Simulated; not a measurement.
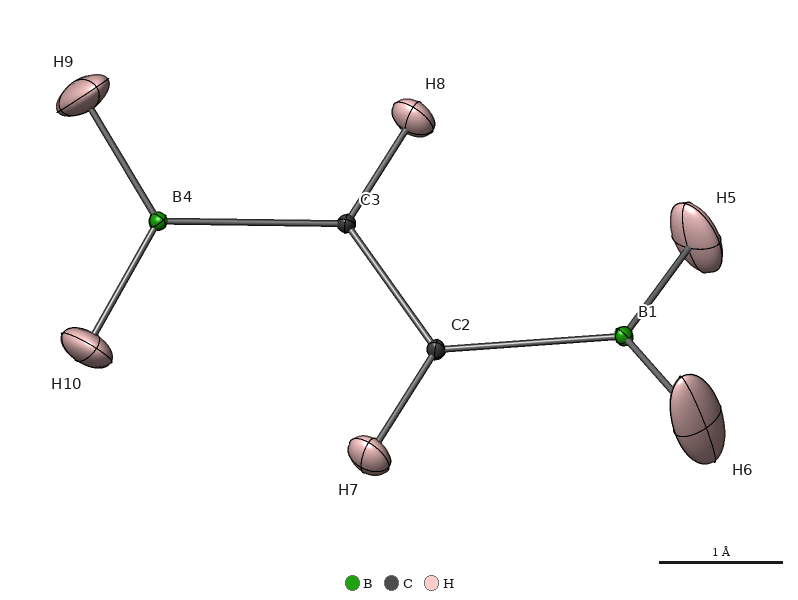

Displacement ellipsoids at the 50 % level, from the internal vibrations of the free molecule (harmonic, no overall translation or rotation; no half-axis is drawn under 0.075 Å). Vibrations computed with RKS PBE0-D4/def2-TZVP. Temperature: 100 K.

Which atom moves most?

Answer. H6, H9, with U_eq = 0.0492 Å².

Does H6 move more along its bond or across it?

Answer. Across it: the root-mean-square amplitude is 0.086 Å along the bond and up to 0.346 Å across, since bending and torsion are softer than stretching.

Give the displacement parameters, one line for each set of equivalent atoms.

| atom | U_eq (Å²) | rms amplitudes (Å) |
| --- | --- | --- |
| B1, B4 | 0.0021 | 0.033, 0.039, 0.060 |
| C2, C3 | 0.0027 | 0.032, 0.042, 0.073 |
| H5, H10 | 0.0292 | 0.084, 0.149, 0.242 |
| H6, H9 | 0.0492 | 0.086, 0.143, 0.346 |
| H7, H8 | 0.0150 | 0.081, 0.123, 0.152 |

A run of the PBE0-D4/def2-TZVP vibrational analysis behind this (10 atoms in its input) took 2 min (wall time) on 2 threads of Arm Neoverse V1. Command: `dft run in.yaml --threads 2 --pin off --events-out ev --progress --plain --max-ram 4352MiB`. The host was shared, and the program was a development build.
